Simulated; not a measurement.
# Structure: 1T-SnBr₂ bilayer

1T-SnBr₂ bilayer; a = 4.308 Å in the plane. Cell and atoms were relaxed with PBE with D3(BJ) dispersion.

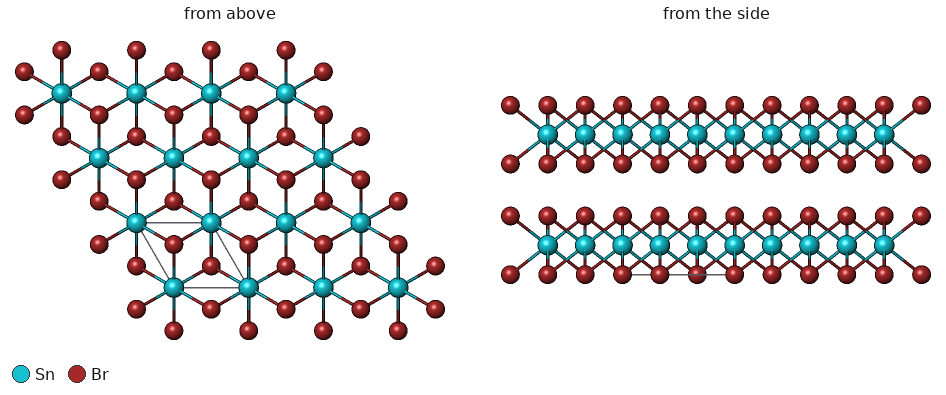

Two layers lie on one another. The gap between them, from the highest nuclei of one to the lowest of the next, measures 3.00 Å, and no bonds cross it. The closest atoms on its two sides are 3.90 Å apart. Around each Sn lie six Br, at the corners of an octahedron, 3.01 Å away. Seen from above, the upper and lower neighbours of Sn show at different places, turned by about 60°, which tells the octahedron from a prism.

The run (cell relaxation, PBE-D3(BJ), SnBr2, 6 atoms, k-mesh 12×12×1, cutoff 420 eV) took 2 min on 4 threads of Intel Xeon Platinum 8488C (Sapphire Rapids), shared host.
